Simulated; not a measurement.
# Molecular dynamics of C2H8N2SSi (part 1 of 5)

- system: C2H8N2SSi
- method: RKS PBE-D4/6-31G*

It belongs to a series of runs on one base structure; here: dynamics from the highest image of the converged band.

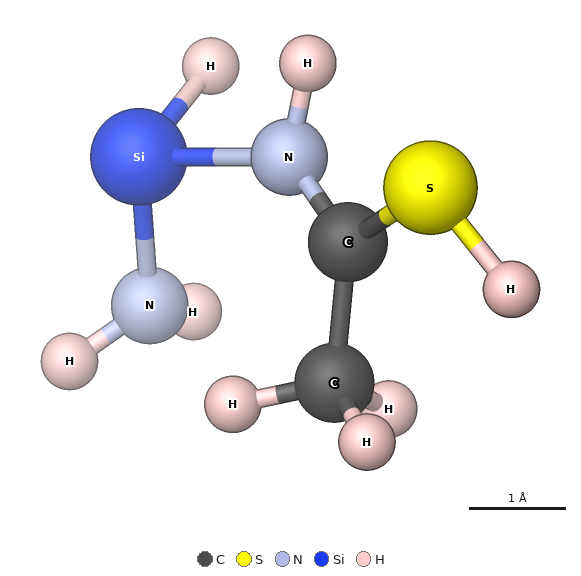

Fig. 1: The input geometry (ball-and-stick view, seen at a tilt).

## Input file
```yaml
crystal:
  periodic: [false, false, false]
  atoms:
    - { symbol: C, position_ang: [-0.868807, 1.16593, -0.092908] }
    - { symbol: C, position_ang: [-1.107441, -0.213836, 0.43907] }
    - { symbol: S, position_ang: [-2.656227, -0.631886, 1.222273] }
    - { symbol: "N", position_ang: [-0.141611, -1.101838, 0.45427] }
    - { symbol: Si, position_ang: [1.792406, -1.038108, 0.478016] }
    - { symbol: "N", position_ang: [2.178038, 0.260496, -0.671456] }
    - { symbol: H, position_ang: [-1.666892, 1.864615, 0.195726] }
    - { symbol: H, position_ang: [0.106861, 1.533326, 0.276476] }
    - { symbol: H, position_ang: [-0.779595, 1.144198, -1.192172] }
    - { symbol: H, position_ang: [-3.423442, 0.251826, 0.531638] }
    - { symbol: H, position_ang: [-0.427828, -2.024271, 0.809819] }
    - { symbol: H, position_ang: [1.800733, -2.276392, -0.4331] }
    - { symbol: H, position_ang: [2.81537, 0.980968, -0.334517] }
    - { symbol: H, position_ang: [2.365634, 0.055773, -1.654434] }
basis:
  gaussian: { orbitals: "6-31G*" }
hamiltonian:
  xc: pbe
  dispersion: d4
md:
  timestep: 0.5
  n_steps: 200
  ensemble: nve
  temperature: 100.0
  initial_velocities: maxwell_boltzmann
  seed: 8833
```

Launched with:
```bash
dft run input.yaml --threads 2 --pin off --max-ram 3072MiB --backend cpu --events-out ev --progress --plain --runs-dir out
```

## Log
```
Engine: dft, x86_64-unknown-linux-gnu
Functional definition: PBE
  parameter kappa = 0.804
  parameter beta = 0.06672455060314922
  exchange = pbe_x(kappa = kappa, mu = beta*pi^2/3)
  correlation = pbe_c(beta = beta)
1462 factors; their error is unknown
mean field evaluation 1: about -23865.1567 eV, gradient 8.5e1 eV
mean field evaluation 2: about -23756.5675 eV, gradient 1.8e2 eV
mean field evaluation 4: about -23879.0584 eV, gradient 2.2e1 eV
mean field evaluation 8: about -23880.6785 eV, gradient 1.2e0 eV
mean field evaluation 16: about -23880.5738 eV, gradient 4.9e-3 eV
mean field -23880.57383104 eV, -877.5949014565 hartree, gradient 4.7e-5 eV, S^2 0.000000; 0 other end points of the search recorded, 0 dependent functions left out
the calculation of the forces begins
reference -23880.57386801 eV, -877.5949028151 hartree; 32, 32 occupied and 82, 82 virtual orbitals, 1462 factors
md step     0: t =     0.00 fs  T =   100.0 K  F+E_penalty+E_count = -23880.94974897 eV  E_kin = 0.155112 eV  conserved = -23880.79463698 eV  (33 SCF iters)
these checks for a lower state are left out or cut short: starts, cluster_reference, orbital_swaps, neighbouring_geometries, increment
1462 factors; their error is unknown
mean field -23880.57190271 eV, -877.5948305917 hartree, gradient 1.7e-5 eV, S^2 0.000000; 0 other end points of the search recorded, 0 dependent functions left out
the calculation of the forces begins
reference -23880.57193966 eV, -877.5948319493 hartree; 32, 32 occupied and 82, 82 virtual orbitals, 1462 factors
md step     1: t =     0.50 fs  T =    98.7 K  F+E_penalty+E_count = -23880.94775506 eV  E_kin = 0.153137 eV  conserved = -23880.79461770 eV  (35 SCF iters)
[... from here on the SCF iterations and repeated set-up lines of each step are left out, up to the last step ...]
md step     2: t =     1.00 fs  T =    95.2 K  F+E_penalty+E_count = -23880.94228452 eV  E_kin = 0.147724 eV  conserved = -23880.79456067 eV  (35 SCF iters)
md step     3: t =     1.50 fs  T =    90.1 K  F+E_penalty+E_count = -23880.93424316 eV  E_kin = 0.139760 eV  conserved = -23880.79448323 eV  (36 SCF iters)
md step     4: t =     2.00 fs  T =    84.1 K  F+E_penalty+E_count = -23880.92485979 eV  E_kin = 0.130454 eV  conserved = -23880.79440602 eV  (36 SCF iters)
md step     5: t =     2.50 fs  T =    78.0 K  F+E_penalty+E_count = -23880.91536076 eV  E_kin = 0.121014 eV  conserved = -23880.79434714 eV  (36 SCF iters)
md step     6: t =     3.00 fs  T =    72.4 K  F+E_penalty+E_count = -23880.90668405 eV  E_kin = 0.112367 eV  conserved = -23880.79431710 eV  (36 SCF iters)
md step     7: t =     3.50 fs  T =    67.7 K  F+E_penalty+E_count = -23880.89931123 eV  E_kin = 0.104994 eV  conserved = -23880.79431709 eV  (36 SCF iters)
md step     8: t =     4.00 fs  T =    63.8 K  F+E_penalty+E_count = -23880.89325294 eV  E_kin = 0.098915 eV  conserved = -23880.79433791 eV  (36 SCF iters)
md step     9: t =     4.50 fs  T =    60.5 K  F+E_penalty+E_count = -23880.88818692 eV  E_kin = 0.093822 eV  conserved = -23880.79436488 eV  (36 SCF iters)
md step    10: t =     5.00 fs  T =    57.6 K  F+E_penalty+E_count = -23880.88369257 eV  E_kin = 0.089311 eV  conserved = -23880.79438199 eV  (36 SCF iters)
md step    11: t =     5.50 fs  T =    54.9 K  F+E_penalty+E_count = -23880.87950213 eV  E_kin = 0.085124 eV  conserved = -23880.79437859 eV  (36 SCF iters)
md step    12: t =     6.00 fs  T =    52.4 K  F+E_penalty+E_count = -23880.87566859 eV  E_kin = 0.081316 eV  conserved = -23880.79435304 eV  (36 SCF iters)
md step    13: t =     6.50 fs  T =    50.5 K  F+E_penalty+E_count = -23880.87258237 eV  E_kin = 0.078266 eV  conserved = -23880.79431596 eV  (36 SCF iters)
md step    14: t =     7.00 fs  T =    49.3 K  F+E_penalty+E_count = -23880.87081533 eV  E_kin = 0.076531 eV  conserved = -23880.79428383 eV  (36 SCF iters)
md step    15: t =     7.50 fs  T =    49.4 K  F+E_penalty+E_count = -23880.87086213 eV  E_kin = 0.076589 eV  conserved = -23880.79427301 eV  (36 SCF iters)
md step    16: t =     8.00 fs  T =    50.7 K  F+E_penalty+E_count = -23880.87288735 eV  E_kin = 0.078595 eV  conserved = -23880.79429191 eV  (36 SCF iters)
md step    17: t =     8.50 fs  T =    53.0 K  F+E_penalty+E_count = -23880.87659342 eV  E_kin = 0.082255 eV  conserved = -23880.79433796 eV  (36 SCF iters)
md step    18: t =     9.00 fs  T =    56.0 K  F+E_penalty+E_count = -23880.88126197 eV  E_kin = 0.086863 eV  conserved = -23880.79439860 eV  (34 SCF iters)
md step    19: t =     9.50 fs  T =    59.0 K  F+E_penalty+E_count = -23880.88594515 eV  E_kin = 0.091488 eV  conserved = -23880.79445722 eV  (36 SCF iters)
md step    20: t =    10.00 fs  T =    61.4 K  F+E_penalty+E_count = -23880.88972161 eV  E_kin = 0.095222 eV  conserved = -23880.79450000 eV  (36 SCF iters)
md step    21: t =    10.50 fs  T =    62.8 K  F+E_penalty+E_count = -23880.89191771 eV  E_kin = 0.097399 eV  conserved = -23880.79451909 eV  (36 SCF iters)
md step    22: t =    11.00 fs  T =    63.0 K  F+E_penalty+E_count = -23880.89222979 eV  E_kin = 0.097715 eV  conserved = -23880.79451470 eV  (36 SCF iters)
md step    23: t =    11.50 fs  T =    62.0 K  F+E_penalty+E_count = -23880.89072365 eV  E_kin = 0.096231 eV  conserved = -23880.79449299 eV  (36 SCF iters)
md step    24: t =    12.00 fs  T =    60.1 K  F+E_penalty+E_count = -23880.88773789 eV  E_kin = 0.093275 eV  conserved = -23880.79446306 eV  (36 SCF iters)
md step    25: t =    12.50 fs  T =    57.6 K  F+E_penalty+E_count = -23880.88374124 eV  E_kin = 0.089308 eV  conserved = -23880.79443366 eV  (36 SCF iters)
md step    26: t =    13.00 fs  T =    54.7 K  F+E_penalty+E_count = -23880.87919877 eV  E_kin = 0.084789 eV  conserved = -23880.79440957 eV  (36 SCF iters)
md step    27: t =    13.50 fs  T =    51.6 K  F+E_penalty+E_count = -23880.87449296 eV  E_kin = 0.080101 eV  conserved = -23880.79439213 eV  (36 SCF iters)
md step    28: t =    14.00 fs  T =    48.7 K  F+E_penalty+E_count = -23880.86991022 eV  E_kin = 0.075533 eV  conserved = -23880.79437748 eV  (36 SCF iters)
md step    29: t =    14.50 fs  T =    46.0 K  F+E_penalty+E_count = -23880.86568928 eV  E_kin = 0.071328 eV  conserved = -23880.79436175 eV  (34 SCF iters)
md step    30: t =    15.00 fs  T =    43.7 K  F+E_penalty+E_count = -23880.86208352 eV  E_kin = 0.067741 eV  conserved = -23880.79434263 eV  (35 SCF iters)
md step    31: t =    15.50 fs  T =    42.0 K  F+E_penalty+E_count = -23880.85939554 eV  E_kin = 0.065073 eV  conserved = -23880.79432221 eV  (35 SCF iters)
md step    32: t =    16.00 fs  T =    41.0 K  F+E_penalty+E_count = -23880.85794662 eV  E_kin = 0.063640 eV  conserved = -23880.79430630 eV  (35 SCF iters)
md step    33: t =    16.50 fs  T =    41.1 K  F+E_penalty+E_count = -23880.85798654 eV  E_kin = 0.063685 eV  conserved = -23880.79430194 eV  (35 SCF iters)
md step    34: t =    17.00 fs  T =    42.1 K  F+E_penalty+E_count = -23880.85958654 eV  E_kin = 0.065274 eV  conserved = -23880.79431275 eV  (35 SCF iters)
md step    35: t =    17.50 fs  T =    44.0 K  F+E_penalty+E_count = -23880.86258157 eV  E_kin = 0.068245 eV  conserved = -23880.79433690 eV  (35 SCF iters)
md step    36: t =    18.00 fs  T =    46.6 K  F+E_penalty+E_count = -23880.86659969 eV  E_kin = 0.072233 eV  conserved = -23880.79436681 eV  (35 SCF iters)
md step    37: t =    18.50 fs  T =    49.5 K  F+E_penalty+E_count = -23880.87117158 eV  E_kin = 0.076777 eV  conserved = -23880.79439448 eV  (35 SCF iters)
md step    38: t =    19.00 fs  T =    52.5 K  F+E_penalty+E_count = -23880.87585750 eV  E_kin = 0.081444 eV  conserved = -23880.79441394 eV  (35 SCF iters)
md step    39: t =    19.50 fs  T =    55.4 K  F+E_penalty+E_count = -23880.88033615 eV  E_kin = 0.085911 eV  conserved = -23880.79442523 eV  (36 SCF iters)
md step    40: t =    20.00 fs  T =    58.0 K  F+E_penalty+E_count = -23880.88441762 eV  E_kin = 0.089987 eV  conserved = -23880.79443082 eV  (36 SCF iters)
md step    41: t =    20.50 fs  T =    60.3 K  F+E_penalty+E_count = -23880.88800318 eV  E_kin = 0.093568 eV  conserved = -23880.79443482 eV  (36 SCF iters)
md step    42: t =    21.00 fs  T =    62.3 K  F+E_penalty+E_count = -23880.89102184 eV  E_kin = 0.096581 eV  conserved = -23880.79444047 eV  (36 SCF iters)
md step    43: t =    21.50 fs  T =    63.8 K  F+E_penalty+E_count = -23880.89337859 eV  E_kin = 0.098929 eV  conserved = -23880.79444913 eV  (36 SCF iters)
md step    44: t =    22.00 fs  T =    64.8 K  F+E_penalty+E_count = -23880.89493083 eV  E_kin = 0.100470 eV  conserved = -23880.79446037 eV  (35 SCF iters)
md step    45: t =    22.50 fs  T =    65.1 K  F+E_penalty+E_count = -23880.89549591 eV  E_kin = 0.101024 eV  conserved = -23880.79447166 eV  (36 SCF iters)
md step    46: t =    23.00 fs  T =    64.7 K  F+E_penalty+E_count = -23880.89489087 eV  E_kin = 0.100412 eV  conserved = -23880.79447903 eV  (36 SCF iters)
md step    47: t =    23.50 fs  T =    63.5 K  F+E_penalty+E_count = -23880.89299913 eV  E_kin = 0.098522 eV  conserved = -23880.79447722 eV  (36 SCF iters)
md step    48: t =    24.00 fs  T =    61.5 K  F+E_penalty+E_count = -23880.88985216 eV  E_kin = 0.095390 eV  conserved = -23880.79446235 eV  (36 SCF iters)
md step    49: t =    24.50 fs  T =    58.8 K  F+E_penalty+E_count = -23880.88569280 eV  E_kin = 0.091260 eV  conserved = -23880.79443325 eV  (36 SCF iters)
md step    50: t =    25.00 fs  T =    55.8 K  F+E_penalty+E_count = -23880.88098461 eV  E_kin = 0.086590 eV  conserved = -23880.79439484 eV  (36 SCF iters)
md step    51: t =    25.50 fs  T =    52.8 K  F+E_penalty+E_count = -23880.87633255 eV  E_kin = 0.081975 eV  conserved = -23880.79435725 eV  (36 SCF iters)
md step    52: t =    26.00 fs  T =    50.3 K  F+E_penalty+E_count = -23880.87232494 eV  E_kin = 0.077992 eV  conserved = -23880.79433248 eV  (35 SCF iters)
md step    53: t =    26.50 fs  T =    48.4 K  F+E_penalty+E_count = -23880.86935032 eV  E_kin = 0.075022 eV  conserved = -23880.79432799 eV  (36 SCF iters)
md step    54: t =    27.00 fs  T =    47.1 K  F+E_penalty+E_count = -23880.86747874 eV  E_kin = 0.073135 eV  conserved = -23880.79434377 eV  (36 SCF iters)
md step    55: t =    27.50 fs  T =    46.5 K  F+E_penalty+E_count = -23880.86646984 eV  E_kin = 0.072100 eV  conserved = -23880.79436996 eV  (36 SCF iters)
md step    56: t =    28.00 fs  T =    46.1 K  F+E_penalty+E_count = -23880.86592126 eV  E_kin = 0.071529 eV  conserved = -23880.79439273 eV  (36 SCF iters)
md step    57: t =    28.50 fs  T =    45.8 K  F+E_penalty+E_count = -23880.86548502 eV  E_kin = 0.071085 eV  conserved = -23880.79440008 eV  (36 SCF iters)
md step    58: t =    29.00 fs  T =    45.6 K  F+E_penalty+E_count = -23880.86505092 eV  E_kin = 0.070663 eV  conserved = -23880.79438792 eV  (34 SCF iters)
md step    59: t =    29.50 fs  T =    45.4 K  F+E_penalty+E_count = -23880.86480753 eV  E_kin = 0.070445 eV  conserved = -23880.79436252 eV  (36 SCF iters)
md step    60: t =    30.00 fs  T =    45.7 K  F+E_penalty+E_count = -23880.86515023 eV  E_kin = 0.070814 eV  conserved = -23880.79433667 eV  (36 SCF iters)
md step    61: t =    30.50 fs  T =    46.5 K  F+E_penalty+E_count = -23880.86648113 eV  E_kin = 0.072156 eV  conserved = -23880.79432472 eV  (36 SCF iters)
md step    62: t =    31.00 fs  T =    48.1 K  F+E_penalty+E_count = -23880.86898626 eV  E_kin = 0.074650 eV  conserved = -23880.79433617 eV  (36 SCF iters)
md step    63: t =    31.50 fs  T =    50.4 K  F+E_penalty+E_count = -23880.87248537 eV  E_kin = 0.078114 eV  conserved = -23880.79437166 eV  (35 SCF iters)
md step    64: t =    32.00 fs  T =    52.9 K  F+E_penalty+E_count = -23880.87641717 eV  E_kin = 0.081994 eV  conserved = -23880.79442343 eV  (34 SCF iters)
md step    65: t =    32.50 fs  T =    55.1 K  F+E_penalty+E_count = -23880.87996654 eV  E_kin = 0.085490 eV  conserved = -23880.79447665 eV  (35 SCF iters)
md step    66: t =    33.00 fs  T =    56.6 K  F+E_penalty+E_count = -23880.88229697 eV  E_kin = 0.087782 eV  conserved = -23880.79451484 eV  (35 SCF iters)
md step    67: t =    33.50 fs  T =    56.9 K  F+E_penalty+E_count = -23880.88281053 eV  E_kin = 0.088286 eV  conserved = -23880.79452493 eV  (35 SCF iters)
md step    68: t =    34.00 fs  T =    56.0 K  F+E_penalty+E_count = -23880.88135186 eV  E_kin = 0.086850 eV  conserved = -23880.79450201 eV  (35 SCF iters)
md step    69: t =    34.50 fs  T =    54.0 K  F+E_penalty+E_count = -23880.87828316 eV  E_kin = 0.083831 eV  conserved = -23880.79445173 eV  (35 SCF iters)
md step    70: t =    35.00 fs  T =    51.6 K  F+E_penalty+E_count = -23880.87439427 eV  E_kin = 0.080005 eV  conserved = -23880.79438924 eV  (35 SCF iters)
md step    71: t =    35.50 fs  T =    49.2 K  F+E_penalty+E_count = -23880.87066590 eV  E_kin = 0.076332 eV  conserved = -23880.79433413 eV  (35 SCF iters)
md step    72: t =    36.00 fs  T =    47.5 K  F+E_penalty+E_count = -23880.86796385 eV  E_kin = 0.073661 eV  conserved = -23880.79430331 eV  (35 SCF iters)
md step    73: t =    36.50 fs  T =    46.7 K  F+E_penalty+E_count = -23880.86677519 eV  E_kin = 0.072471 eV  conserved = -23880.79430438 eV  (35 SCF iters)
md step    74: t =    37.00 fs  T =    46.9 K  F+E_penalty+E_count = -23880.86708721 eV  E_kin = 0.072754 eV  conserved = -23880.79433366 eV  (35 SCF iters)
md step    75: t =    37.50 fs  T =    47.8 K  F+E_penalty+E_count = -23880.86844788 eV  E_kin = 0.074070 eV  conserved = -23880.79437750 eV  (35 SCF iters)
md step    76: t =    38.00 fs  T =    48.8 K  F+E_penalty+E_count = -23880.87017697 eV  E_kin = 0.075759 eV  conserved = -23880.79441831 eV  (35 SCF iters)
md step    77: t =    38.50 fs  T =    49.8 K  F+E_penalty+E_count = -23880.87163939 eV  E_kin = 0.077197 eV  conserved = -23880.79444196 eV  (35 SCF iters)
md step    78: t =    39.00 fs  T =    50.3 K  F+E_penalty+E_count = -23880.87247569 eV  E_kin = 0.078036 eV  conserved = -23880.79444007 eV  (34 SCF iters)
md step    79: t =    39.50 fs  T =    50.5 K  F+E_penalty+E_count = -23880.87272228 eV  E_kin = 0.078308 eV  conserved = -23880.79441475 eV  (35 SCF iters)
md step    80: t =    40.00 fs  T =    50.5 K  F+E_penalty+E_count = -23880.87277985 eV  E_kin = 0.078404 eV  conserved = -23880.79437633 eV  (35 SCF iters)
md step    81: t =    40.50 fs  T =    50.9 K  F+E_penalty+E_count = -23880.87325051 eV  E_kin = 0.078910 eV  conserved = -23880.79434015 eV  (35 SCF iters)
md step    82: t =    41.00 fs  T =    51.8 K  F+E_penalty+E_count = -23880.87469756 eV  E_kin = 0.080376 eV  conserved = -23880.79432116 eV  (35 SCF iters)
md step    83: t =    41.50 fs  T =    53.6 K  F+E_penalty+E_count = -23880.87741123 eV  E_kin = 0.083083 eV  conserved = -23880.79432861 eV  (35 SCF iters)
md step    84: t =    42.00 fs  T =    56.0 K  F+E_penalty+E_count = -23880.88126573 eV  E_kin = 0.086904 eV  conserved = -23880.79436216 eV  (35 SCF iters)
md step    85: t =    42.50 fs  T =    58.9 K  F+E_penalty+E_count = -23880.88572681 eV  E_kin = 0.091315 eV  conserved = -23880.79441160 eV  (35 SCF iters)
md step    86: t =    43.00 fs  T =    61.6 K  F+E_penalty+E_count = -23880.89001277 eV  E_kin = 0.095553 eV  conserved = -23880.79446019 eV  (35 SCF iters)
md step    87: t =    43.50 fs  T =    63.7 K  F+E_penalty+E_count = -23880.89335143 eV  E_kin = 0.098859 eV  conserved = -23880.79449217 eV  (35 SCF iters)
md step    88: t =    44.00 fs  T =    64.9 K  F+E_penalty+E_count = -23880.89522798 eV  E_kin = 0.100730 eV  conserved = -23880.79449811 eV  (35 SCF iters)
md step    89: t =    44.50 fs  T =    65.1 K  F+E_penalty+E_count = -23880.89552936 eV  E_kin = 0.101049 eV  conserved = -23880.79447994 eV  (35 SCF iters)
md step    90: t =    45.00 fs  T =    64.5 K  F+E_penalty+E_count = -23880.89452770 eV  E_kin = 0.100081 eV  conserved = -23880.79444622 eV  (35 SCF iters)
md step    91: t =    45.50 fs  T =    63.4 K  F+E_penalty+E_count = -23880.89273722 eV  E_kin = 0.098327 eV  conserved = -23880.79441063 eV  (35 SCF iters)
md step    92: t =    46.00 fs  T =    62.1 K  F+E_penalty+E_count = -23880.89071039 eV  E_kin = 0.096327 eV  conserved = -23880.79438375 eV  (35 SCF iters)
md step    93: t =    46.50 fs  T =    60.9 K  F+E_penalty+E_count = -23880.88887230 eV  E_kin = 0.094502 eV  conserved = -23880.79436989 eV  (35 SCF iters)
md step    94: t =    47.00 fs  T =    60.0 K  F+E_penalty+E_count = -23880.88744685 eV  E_kin = 0.093079 eV  conserved = -23880.79436814 eV  (35 SCF iters)
md step    95: t =    47.50 fs  T =    59.4 K  F+E_penalty+E_count = -23880.88647276 eV  E_kin = 0.092099 eV  conserved = -23880.79437344 eV  (35 SCF iters)
md step    96: t =    48.00 fs  T =    59.0 K  F+E_penalty+E_count = -23880.88587540 eV  E_kin = 0.091495 eV  conserved = -23880.79438084 eV  (35 SCF iters)
md step    97: t =    48.50 fs  T =    58.8 K  F+E_penalty+E_count = -23880.88554153 eV  E_kin = 0.091154 eV  conserved = -23880.79438768 eV  (35 SCF iters)
md step    98: t =    49.00 fs  T =    58.6 K  F+E_penalty+E_count = -23880.88536464 eV  E_kin = 0.090971 eV  conserved = -23880.79439333 eV  (35 SCF iters)
md step    99: t =    49.50 fs  T =    58.6 K  F+E_penalty+E_count = -23880.88525715 eV  E_kin = 0.090859 eV  conserved = -23880.79439840 eV  (35 SCF iters)
md step   100: t =    50.00 fs  T =    58.5 K  F+E_penalty+E_count = -23880.88514298 eV  E_kin = 0.090740 eV  conserved = -23880.79440318 eV  (35 SCF iters)
md step   101: t =    50.50 fs  T =    58.4 K  F+E_penalty+E_count = -23880.88495142 eV  E_kin = 0.090544 eV  conserved = -23880.79440709 eV  (35 SCF iters)
md step   102: t =    51.00 fs  T =    58.2 K  F+E_penalty+E_count = -23880.88462425 eV  E_kin = 0.090216 eV  conserved = -23880.79440851 eV  (35 SCF iters)
md step   103: t =    51.50 fs  T =    57.8 K  F+E_penalty+E_count = -23880.88413765 eV  E_kin = 0.089731 eV  conserved = -23880.79440667 eV  (35 SCF iters)
md step   104: t =    52.00 fs  T =    57.5 K  F+E_penalty+E_count = -23880.88352349 eV  E_kin = 0.089124 eV  conserved = -23880.79439997 eV  (35 SCF iters)
md step   105: t =    52.50 fs  T =    57.1 K  F+E_penalty+E_count = -23880.88288555 eV  E_kin = 0.088496 eV  conserved = -23880.79438924 eV  (35 SCF iters)
md step   106: t =    53.00 fs  T =    56.7 K  F+E_penalty+E_count = -23880.88239056 eV  E_kin = 0.088014 eV  conserved = -23880.79437685 eV  (35 SCF iters)
md step   107: t =    53.50 fs  T =    56.6 K  F+E_penalty+E_count = -23880.88223275 eV  E_kin = 0.087866 eV  conserved = -23880.79436626 eV  (34 SCF iters)
md step   108: t =    54.00 fs  T =    56.9 K  F+E_penalty+E_count = -23880.88257522 eV  E_kin = 0.088213 eV  conserved = -23880.79436227 eV  (35 SCF iters)
md step   109: t =    54.50 fs  T =    57.4 K  F+E_penalty+E_count = -23880.88347851 eV  E_kin = 0.089110 eV  conserved = -23880.79436833 eV  (35 SCF iters)
md step   110: t =    55.00 fs  T =    58.3 K  F+E_penalty+E_count = -23880.88484688 eV  E_kin = 0.090462 eV  conserved = -23880.79438507 eV  (35 SCF iters)
md step   111: t =    55.50 fs  T =    59.3 K  F+E_penalty+E_count = -23880.88642066 eV  E_kin = 0.092012 eV  conserved = -23880.79440872 eV  (35 SCF iters)
```

Timing: the PBE-D4/6-31G* dynamics run behind this (14 atoms in its input) took 5.8 min on 2 threads of Intel Xeon 6975P-C (Granite Rapids), with a peak memory of 0.17 GiB. The host was shared with other jobs. The program was a development build.
